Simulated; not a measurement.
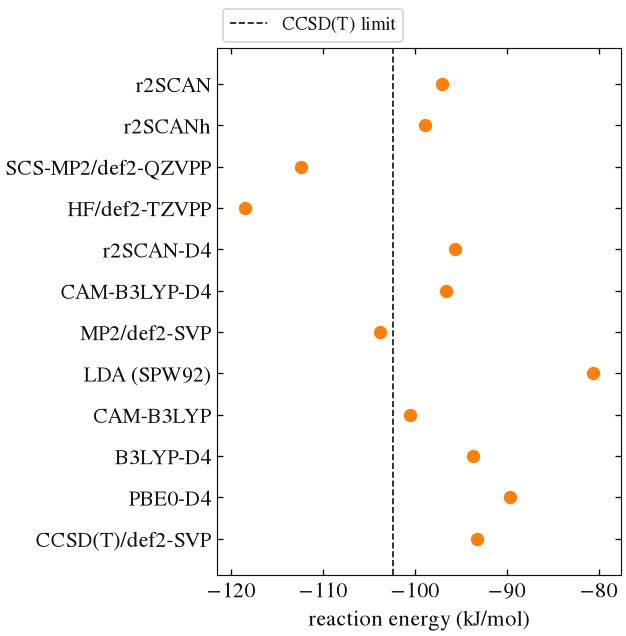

Electronic reaction energy of Si₂H₄OBrF (O[SiH](F)[SiH2]Br) + HBr (Br) → SiH₂Br₂ (Br[SiH2]Br) + SiH₃OF (O[SiH2]F) (SMILES in brackets) at several levels (functionals in def2-TZVPP unless a basis is named), isolated molecules at PBE0-D4 triple-zeta geometries, minima by their frequencies, no zero-point or thermal terms. The line is frozen-core CCSD(T) at the basis limit (MP2 extrapolated from triple and quadruple zeta, plus CCSD(T) less MP2 in a smaller set). No dispersion term is added to r2SCAN, r2SCANh and CAM-B3LYP. The distance of SCS-MP2/def2-QZVPP, MP2/def2-SVP and CCSD(T)/def2-SVP to the limit includes basis error.

> Which level comes closest to the line (CCSD(T) limit), and which misses most?

Closest MP2/def2-SVP (−103.8 kJ/mol), against −102.4 kJ/mol; farthest LDA (SPW92) (−80.6 kJ/mol).

> Give the values.

```csv
level,kJ/mol,less CCSD(T) limit
r2SCAN,−97.0,5.4
r2SCANh,−98.8,3.5
SCS-MP2/def2-QZVPP,−112.4,−10.0
HF/def2-TZVPP,−118.5,−16.1
r2SCAN-D4,−95.7,6.7
CAM-B3LYP-D4,−96.6,5.8
MP2/def2-SVP,−103.8,−1.4
LDA (SPW92),−80.6,21.8
CAM-B3LYP,−100.5,1.9
B3LYP-D4,−93.7,8.7
PBE0-D4,−89.6,12.7
CCSD(T)/def2-SVP,−93.2,9.1
CCSD(T) limit,−102.4,0.0
```

Caveats: no scalar relativity up to krypton; outer-core shells are correlated without core-valence functions, which makes the correlated values less sure; one conformer of each flexible molecule.
